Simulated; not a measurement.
**SiS2 (model cell, started as fluorite): relaxing the cell for a phonon run**

Wanted: the relaxed cell of SiS2 (model cell, started as fluorite).

Program: an electronic-structure code. Level of theory: DFT PBEsol, scalar-relativistic, plane waves, PAW. Results are calculated unless marked as measured.

The structure was built from a prototype and need not be the compound's stable phase.

## 1. Starting point

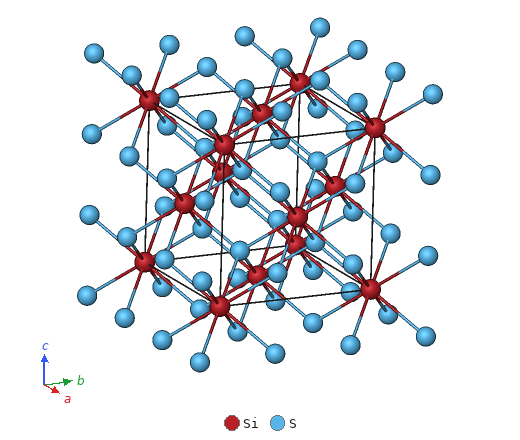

The cell as given, slightly off an axis (silicon red, sulfur blue). This picture shows the conventional cell, with its axes. Some periodic images of atoms are drawn too.

## 2. Probe on a coarse mesh

A quick single point on a coarse mesh tells whether the cell has a gap and how far it is from rest, which sets the k mesh and smearing that follow.

The input, input.yaml:

```yaml
crystal:
  lattice:
    - [0.0, 2.66413, 2.66413]
    - [2.66413, 0.0, 2.66413]
    - [2.66413, 2.66413, 0.0]
  atoms:
    - { symbol: Si, position: [0.0, 0.0, 0.0] }
    - { symbol: S, position: [0.25, 0.25, 0.25] }
    - { symbol: S, position: [0.75, 0.75, 0.75] }
kpoints:
  mp_grid: { grid: [6, 6, 6] }
hamiltonian:
  xc: pbesol
scf:
  occupations: { method: gaussian, width: 0.1 }
output:
  forces: true
  stress: true
  eigenvalues: true
```

Command:

```console
dft run input.yaml --threads 4 --pin off --max-ram 7168MiB --backend cpu --events-out ev --progress --plain --runs-dir out
```

Numbers of over 12 decimals in the logs are rounded to 6 here.

The program printed:

```text
Engine: dft, x86_64-unknown-linux-gnu
Pseudopotentials: kind: paw
Pseudopotential: Si, paw, valence charge 4, recommended cutoff 420 eV (normal), Si.paw
Pseudopotential: S, paw, valence charge 6, recommended cutoff 420 eV (normal), S.paw
Functional definition: PBEsol
  exchange = pbesol_x
  correlation = pbesol_c
Crystal: 3 atoms, lattice volume = 37.818 Å³
[...]
--- Band table (eV; the first three rows and the last of 16) ---
  k-point 0: bands = [... 4 lower, 6.9943, 9.9270, 9.9270, 9.9270, 13.3491, 14.1779, 14.1779, 14.1779]
  k-point 1: bands = [... 4 lower, 6.8589, 9.5900, 9.6337, 9.6337, 14.0776, 14.0776, 14.2338, 15.5484]
  k-point 2: bands = [... 4 lower, 6.7555, 8.7066, 8.7066, 9.3307, 15.3610, 15.6724, 15.6724, 19.5781]
  k-point 15: bands = [... 4 lower, 6.3251, 10.2933, 11.8114, 13.5969, 14.8086, 16.1166, 19.5602, 19.8976]
[key lines of the parts left out:]
SCF converged after 6 iterations
Free energy (F): -2389.383129 eV
Fermi energy:    13.294169 eV
P = ⅓ Tr σ = 38.9932 GPa (389.932 kbar)
```

The job ended after 0.17 s (4 threads of AMD EPYC 9R45, shared host; peak memory 0.33 GiB; 0.4 s of CPU time).

Numbers from this step:

```yaml
pressure: 38.99 GPa
volume_per_atom: 12.61 Å³
gap_on_the_k_mesh: 0 eV
```

The coarse mesh shows no gap and a pressure of 39.0 GPa.

## 3. Coarse relaxation

The start is far from rest, so a relaxation with loose tolerances brings it close first.

input.yaml: that of step 2 with these lines changed.

```diff
@@ -19 +19,6 @@
   eigenvalues: true
+relax:
+  adjacent_minimum: "off"
+  f_tol: 0.05
+  max_steps: 80
+  cell: { stress_tol: 0.5 }
```

The program printed:

```text
[...]
Crystal: 3 atoms, lattice volume = 37.818 Å³
Basis set: ecut = 420 eV, 725 PW (Γ), exchange–correlation on 54×54×54 points (8 copies of the dense FFT grid, shifted against one another)
Bands: 12, of which v1, the nominal top of the filled ones, is band 8 counted from 1 (7 counted from 0)
Symmetry: 48 space group operations
[...]
k-points: 16 of 216
[...]
F+E_penalty+E_count = -2390.45272787 eV   max|allowed force component| = 1.881e-16 eV/Å   (the final SCF, on the basis selected at the relaxed cell)
  cell:  # Å, volume = 48.9978 Å³
    - [0, 2.904349, 2.904349]
    - [2.904349, 0, 2.904349]
    - [2.904349, 2.904349, 0]
  atoms:
    - { symbol: Si, position: [0, 0, 0] }
    - { symbol: S, position: [0.25, 0.25, 0.25] }
    - { symbol: S, position: [0.750000, 0.750000, 0.750000] }
[key lines of the parts left out:]
SCF converged after 5 iterations
Free energy (F): -2390.452728 eV
Fermi energy:    8.809312 eV
P = ⅓ Tr σ = 0.1619 GPa (1.619 kbar)
```

Run time: 0.72 s. Hardware: 4 threads; peak memory 0.37 GiB; 2 s of CPU time.

Relaxation path:

```tsv
step	energy less that of the first step (eV)	largest force component (eV/Å)	pressure (GPa)	volume (Å³)
1	0.0000	0.0000	38.99	37.82
2	-0.7770	0.0000	16.25	42.50
3	-1.0315	0.0000	4.59	46.61
4	-1.0624	0.0000	0.93	48.46
5	-1.0639	0.0000	0.01	49.00
6*	-1.0696	0.0000	0.16	49.00
```

Relaxation steps marked * repeat the geometry before them on a plane-wave basis chosen anew for their cell, so energy and pressure can jump there.

Forces are held to the 48 operations that the run works with; a distortion that breaks them can't arise in this run.

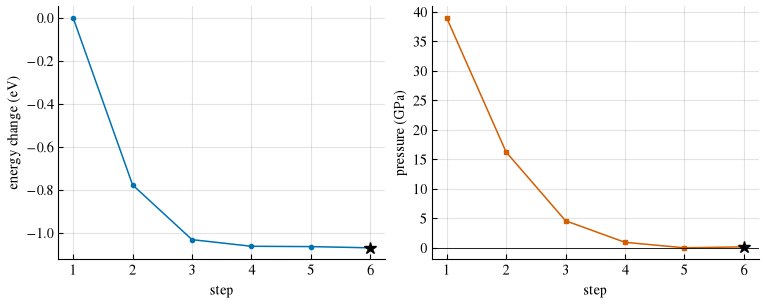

Energy and pressure along the relaxation. Stars mark steps on a basis chosen anew.

```tsv
conventional cell, symmetrised	before	after	change
a (Å)	5.328	5.809	+9.0 %
b (Å)	5.328	5.809	+9.0 %
c (Å)	5.328	5.809	+9.0 %
volume (Å³/atom)	12.61	16.33	+29.6 %
```

Final coordinates:

```cif
data_structure
_symmetry_space_group_name_H-M 'P 1'
_symmetry_Int_Tables_number 1
_cell_length_a 4.1074
_cell_length_b 4.1074
_cell_length_c 4.1074
_cell_angle_alpha 60.000
_cell_angle_beta 60.000
_cell_angle_gamma 60.000
_cell_volume 49.00
loop_
_atom_site_label
_atom_site_type_symbol
_atom_site_fract_x
_atom_site_fract_y
_atom_site_fract_z
_atom_site_occupancy
Si1 Si 0.00000 0.00000 0.00000 1
S2 S 0.25000 0.25000 0.25000 1
S3 S 0.75000 0.75000 0.75000 1
```

Numbers from this step:

- pressure: 0.1619 GPa
- volume per atom: 16.33 Å³

In this step the volume went from 12.61 to 16.33 Å³/atom.

## 4. Bringing the structure to rest

Harmonic phonons are second derivatives at a point where the forces vanish, and they are wanted at zero stress, so atoms and cell are relaxed first.

input.yaml, the sections that differ from step 3:

```yaml
crystal:
  lattice:
    - [0.0, 2.9043487638, 2.9043487638]
    - [2.9043487638, 0.0, 2.9043487638]
    - [2.9043487638, 2.9043487638, 0.0]
  atoms:
    - { symbol: Si, position: [0.0, 0.0, 0.0] }
    - { symbol: S, position: [0.25, 0.25, 0.25] }
    - { symbol: S, position: [0.75, 0.75, 0.75] }
kpoints:
  mp_grid: { grid: [12, 12, 12] }
relax:
  adjacent_minimum: "off"
  f_tol: 0.005
  max_steps: 80
  cell: { stress_tol: 0.05 }
# hamiltonian, scf, output: as in step 3
```

The program printed:

```text
[...]
Crystal: 3 atoms, lattice volume = 48.998 Å³
Basis set: ecut = 420 eV, 941 PW (Γ), exchange–correlation on 60×60×60 points (8 copies of the dense FFT grid, shifted against one another)
Bands: 12, of which v1, the nominal top of the filled ones, is band 8 counted from 1 (7 counted from 0)
[... 1 set-up line as in the run before ...]
[...]
k-points: 72 of 1728
[...]
SCF iter   1: F=—  HF=-2390.434613 eV  |F-HF|=—  |Δ(HF+E_count)|=         —  Δρ=6.15e-3  dr2=2.43e-2  ethr=1.77e-3  ⟨swp⟩=5.5  Hψ=5735  notcnv=0
[...]
SCF iter   6: F=-2390.427482 eV  HF=-2390.427482 eV  |F-HF|=6.53e-8  |Δ(HF+E_count)|=   2.96e-6  Δρ=9.32e-6  dr2=3.91e-8  ethr=6.25e-10  ⟨swp⟩=3.5  Hψ=4026  notcnv=0
SCF 1 converged in 6 iterations: F = -2390.427482 eV  dr2 = 3.91e-8
[...]
relax step   1: F+E_penalty+E_count = -2390.42748207 eV  Δ(F+E_penalty+E_count) = +0.000e0 eV  max|allowed force component| = 4.009e-17 eV/Å  Δτ_max = 0.0000 Å  P = +1.402 GPa  Ω = 48.998 Å³  (6 SCF iters, dr2 threshold 1.00e-7 eV, accepted)
Crystal: 3 atoms, lattice volume = 49.534 Å³
[...]
SCF iter   6: F=-2390.430536 eV  HF=-2390.430536 eV  |F-HF|=2.09e-10  |Δ(HF+E_count)|=   1.54e-8  Δρ=4.11e-7  dr2=6.42e-11  ethr=3.31e-11  ⟨swp⟩=1.2  Hψ=2639  notcnv=0
SCF 2 converged in 6 iterations: F = -2390.430536 eV  dr2 = 6.42e-11
relax step   2: F+E_penalty+E_count = -2390.43053560 eV  Δ(F+E_penalty+E_count) = -3.054e-3 eV  max|allowed force component| = 1.234e-16 eV/Å  Δτ_max = 0.0000 Å  P = +0.458 GPa  Ω = 49.534 Å³  energy of the carried Pulay correction = -4.643e-5 eV  (6 SCF iters, dr2 threshold 3.00e-7 eV, accepted)
Crystal: 3 atoms, lattice volume = 49.799 Å³
[...]
SCF iter   6: F=-2390.430900 eV  HF=-2390.430900 eV  |F-HF|=5.78e-11  |Δ(HF+E_count)|=   3.88e-9  Δρ=2.11e-7  dr2=1.72e-11  ethr=8.25e-12  ⟨swp⟩=1.0  Hψ=2570  notcnv=0
SCF 3 converged in 6 iterations: F = -2390.430900 eV  dr2 = 1.72e-11
relax step   3: F+E_penalty+E_count = -2390.43089967 eV  Δ(F+E_penalty+E_count) = -3.641e-4 eV  max|allowed force component| = 2.282e-16 eV/Å  Δτ_max = 0.0000 Å  P = +0.011 GPa  Ω = 49.799 Å³  energy of the carried Pulay correction = -6.918e-5 eV  (6 SCF iters, dr2 threshold 3.00e-7 eV, accepted)
[...]
SCF iter   1: F=—  HF=-2390.430976 eV  |F-HF|=—  |Δ(HF+E_count)|=         —  Δρ=6.95e-6  dr2=2.34e-9  ethr=2.62e-7  ⟨swp⟩=3.2  Hψ=8319  notcnv=0
eigensolver tolerance schedule: the retry pair's looser diagonalisation over-reported the residual by 17959.58 of it (diagonalisation noise at an unbounded share of the residual, at the tolerance the schedule requests for it); recorded, not acted on — ethr = c·dr2/N_el stays at c = 1.0e-1
SCF iter   2: F=—  HF=-2390.430974 eV  |F-HF|=—  |Δ(HF+E_count)|=   1.98e-6  Δρ=3.63e-6  dr2=5.51e-10  ethr=1.46e-11  ⟨swp⟩=2.9  Hψ=1690  notcnv=0
[...]
SCF iter   7: F=-2390.430974 eV  HF=-2390.430974 eV  |F-HF|=4.55e-13  |Δ(HF+E_count)|=  4.55e-13  Δρ=8.60e-10  dr2=4.71e-16  ethr=1.00e-12  ⟨swp⟩=2.2  Hψ=2611  notcnv=0
SCF 4 converged in 7 iterations: F = -2390.430974 eV  dr2 = 4.71e-16
relax step   4: F+E_penalty+E_count = -2390.43097441 eV  Δ(F+E_penalty+E_count) = -7.474e-5 eV  max|allowed force component| = 2.405e-16 eV/Å  Δτ_max = 0.0000 Å  P = +0.014 GPa  Ω = 49.799 Å³  stress off target by 1.40e-2 GPa  SCF on the basis re-selected at this cell (its energy is not comparable with the rows above)  (7 SCF iters)
[...]
SCF converged after 7 iterations
Free energy (F): -2390.430974 eV
[...]
Internal energy: -2390.420345 eV  (E = F + TS)
E sigma→0 (E₀):  -2390.425660 eV
Entropy (-TS):   -0.010629 eV (-3.543 meV/atom)
Fermi energy:    8.570173 eV
[...]
--- Stress (GPa, compression-positive) ---
        0.014043      -0.000000      -0.000000
       -0.000000       0.014043      -0.000000
       -0.000000       0.000000       0.014043
  P = ⅓ Tr σ = 0.0140 GPa (0.140 kbar)
--- Band table (eV; the first three rows and the last of 72) ---
  k-point 0: bands = [... 4 lower, 4.1309, 6.2932, 6.2932, 6.2932, 6.4129, 10.1729, 10.1729, 10.1729]
  k-point 1: bands = [... 4 lower, 4.0989, 5.4093, 6.2473, 6.2473, 7.6638, 10.1883, 10.1883, 10.2118]
  k-point 2: bands = [... 4 lower, 4.0261, 5.0991, 6.0841, 6.0841, 8.9092, 10.3676, 10.3676, 10.5677]
  k-point 71: bands = [... 4 lower, 4.7242, 4.7242, 8.5383, 8.9488, 9.4524, 11.0319, 13.9883, 13.9883]
--- Relaxed structure (3 steps of the walk, 3 accepted, 1 SCFs on fresh bases) ---
[...]
cell:  # Å, volume = 49.7993 Å³
    - [0, 2.920100, 2.920100]
    - [2.920100, 0, 2.920100]
    - [2.920100, 2.920100, 0]
  atoms:
    - { symbol: Si, position: [0, 0, 0] }
    - { symbol: S, position: [0.25, 0.25, 0.25] }
    - { symbol: S, position: [0.750000, 0.750000, 0.750000] }
```

Wall time 1.2 s (4 threads); peak memory 0.44 GiB; 4 s of CPU time.

Relaxation path:

```tsv
step	energy less that of the first step (eV)	largest force component (eV/Å)	pressure (GPa)	volume (Å³)
1	0.0000	0.0000	1.40	49.00
2	-0.0031	0.0000	0.46	49.53
3	-0.0034	0.0000	0.01	49.80
4*	-0.0035	0.0000	0.01	49.80
```

Relaxation steps marked * repeat the geometry before them on a plane-wave basis chosen anew for their cell, so energy and pressure can jump there.

Forces are held to the 48 operations that the run works with; a distortion that breaks them can't arise in this run.

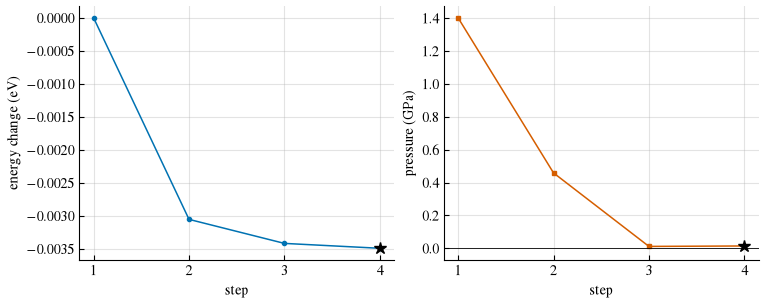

Energy and pressure along the relaxation. Stars mark steps on a basis chosen anew.

```tsv
conventional cell, symmetrised	before	after	change
a (Å)	5.809	5.840	+0.5 %
b (Å)	5.809	5.840	+0.5 %
c (Å)	5.809	5.840	+0.5 %
volume (Å³/atom)	16.33	16.60	+1.6 %
```

Final coordinates:

```xyz
3
Lattice="0.0000 2.9201 2.9201 2.9201 0.0000 2.9201 2.9201 2.9201 0.0000" Properties=species:S:1:pos:R:3 pbc="T T T"
Si    0.0000    0.0000    0.0000
S     1.4601    1.4601    1.4601
S     4.3802    4.3802    4.3802
```

This step gave:

```
pressure        : 0.01404 GPa
volume per atom : 16.60 Å³
```

In this step the volume went from 16.33 to 16.60 Å³/atom.

## 5. Relaxing to small forces for the phonons

Phonons need a cell at rest on their own settings, so the relaxation is repeated with tight tolerances on forces and stress on the k mesh and occupations of the first response run.

input.yaml, the sections that differ from step 4:

```yaml
crystal:
  lattice:
    - [0.0, 2.9201004363, 2.9201004363]
    - [2.9201004363, 0.0, 2.9201004363]
    - [2.9201004363, 2.9201004363, 0.0]
  atoms:
    - { symbol: Si, position: [0.0, 0.0, 0.0] }
    - { symbol: S, position: [0.25, 0.25, 0.25] }
    - { symbol: S, position: [0.75, 0.75, 0.75] }
scf:
  occupations: { method: methfessel_paxton, width: 0.15 }
relax:
  adjacent_minimum: "off"
  f_tol: 0.001
  max_steps: 60
  cell: { stress_tol: 0.01 }
# kpoints, hamiltonian, output: as in step 4
```

The program printed:

```text
[...]
Crystal: 3 atoms, lattice volume = 49.799 Å³
Basis set: ecut = 420 eV, 941 PW (Γ), exchange–correlation on 60×60×60 points (8 copies of the dense FFT grid, shifted against one another)
Bands: 12, of which v1, the nominal top of the filled ones, is band 8 counted from 1 (7 counted from 0)
[... 1 set-up line as in the run before ...]
[...]
k-points: 72 of 1728
[...]
--- Relaxed structure (1 steps of the walk, 1 accepted, 1 SCFs on fresh bases) ---
[...]
cell:  # Å, volume = 49.7993 Å³
    - [0.0, 2.9201004363, 2.9201004363]
    - [2.9201004363, 0.0, 2.9201004363]
    - [2.9201004363, 2.9201004363, 0.0]
  atoms:
    - { symbol: Si, position: [0.0, 0.0, 0.0] }
    - { symbol: S, position: [0.25, 0.25, 0.25] }
    - { symbol: S, position: [0.750000, 0.750000, 0.750000] }
[key lines of the parts left out:]
SCF converged after 6 iterations
Free energy (F): -2390.425825 eV
Fermi energy:    8.569182 eV
P = ⅓ Tr σ = -0.0022 GPa (-0.022 kbar)
```

Wall time 0.68 s (4 threads); peak memory 0.43 GiB.

Little changed from the start: no atom moved by 0.005 Å and no cell edge by 0.1 %.

Numbers from this step:

```yaml
pressure: -0.002203 GPa
```

The forces vanish by symmetry and the pressure is -0.002 GPa, within the tolerances set. The cell now holds 16.60 Å³/atom.

## 6. Results

```json
{
 "space group after relaxation (within 0.01 Å)": "Fm-3m",
 "lattice constant a": "5.840 Å",
 "lattice constant b": "5.840 Å",
 "lattice constant c": "5.840 Å",
 "volume per atom": "16.6 Å³"
}
```

The forces vanish by symmetry and the pressure is -0.002 GPa, within the tolerances set. The cell now holds 16.60 Å³/atom. The relaxation keeps the symmetry of its start, so it says nothing on stability against lower symmetry. The starting cell was built on a prototype and not taken from a measurement, so the phase need not exist.

[Logs are printed without paths, hosts, clocks, repeated set-up lines and the standing remarks that a program may print on its own settings, such as how far it seeks lower states.]

[Hosts, paths, dates, database ids (printed as entryN), source tags and the programs' standing remarks are cut or masked in the printed files.]
